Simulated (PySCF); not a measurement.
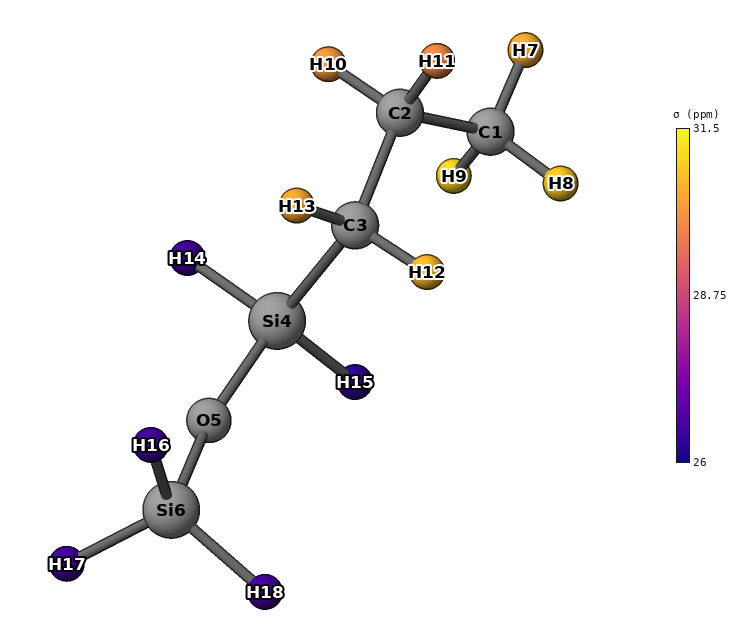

Atoms are coloured by their isotropic NMR shieldings (H only, the others grey). Geometry: an end point of a reaction path computed with GFN2-xTB. Properties computed with GIAO PBE0/pcSseg-1 NMR shielding, non-relativistic, gas phase (PySCF 2.14.0).

Question: Which H atom is the most shielded (lowest chemical shift)?

Answer: H9 (31.05 ppm).

Question: Which H atom is the least shielded (highest chemical shift)?

Answer: H15 (26.35 ppm).

Question: How wide is the range of H shifts?

Answer: 4.70 ppm.

List the isotropic NMR shieldings of the H atoms.

| atom | σ (ppm) |
| --- | --- |
| H7 | 30.49 |
| H8 | 30.87 |
| H9 | 31.05 |
| H10 | 30.22 |
| H11 | 29.97 |
| H12 | 30.70 |
| H13 | 30.46 |
| H14 | 26.57 |
| H15 | 26.35 |
| H16 | 26.61 |
| H17 | 26.62 |
| H18 | 26.63 |

Run time: the PBE0/pcSseg-1 NMR shielding run behind this (18 atoms in its input) took 33 s of wall time on one thread of Arm Neoverse N1, with a peak memory of 0.85 GiB. The host was shared with other jobs, which can slow a run.
